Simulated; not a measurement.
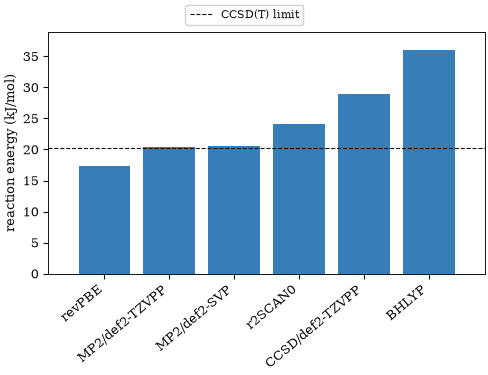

Electronic reaction energy of AlSiNH₄O (O[SiH]1[NH][AlH]1) + H₂Se ([SeH2]) → AlSiNH₄Se ([SeH][SiH]1[NH][AlH]1) + H₂O (O) (SMILES in brackets) at several levels (functionals in def2-TZVPP unless a basis is named), isolated molecules at PBE0-D4 triple-zeta geometries, minima by their frequencies, no zero-point or thermal terms. The line is frozen-core CCSD(T) at the basis limit (MP2 extrapolated from triple and quadruple zeta, plus CCSD(T) less MP2 in a smaller set). The distance of MP2/def2-TZVPP, MP2/def2-SVP and CCSD/def2-TZVPP to the limit includes basis error. The limit lies 5.7 kJ/mol from CCSD(T)/def2-TZVPP, so the line itself is uncertain by a part of that.

Q: What range do the values span, the line included?

A: From 17.3 kJ/mol (revPBE) to 36.0 kJ/mol (BHLYP).

Q: Give the values.

A:
| level | kJ/mol | less CCSD(T) limit |
| --- | --- | --- |
| revPBE | 17.3 | −3.0 |
| MP2/def2-TZVPP | 20.4 | 0.1 |
| MP2/def2-SVP | 20.6 | 0.3 |
| r2SCAN0 | 24.2 | 3.9 |
| CCSD/def2-TZVPP | 29.0 | 8.7 |
| BHLYP | 36.0 | 15.7 |
| CCSD(T) limit | 20.3 | 0.0 |

Known limits of this run: no scalar relativity up to krypton; outer-core shells are correlated without core-valence functions, which makes the correlated values less sure.
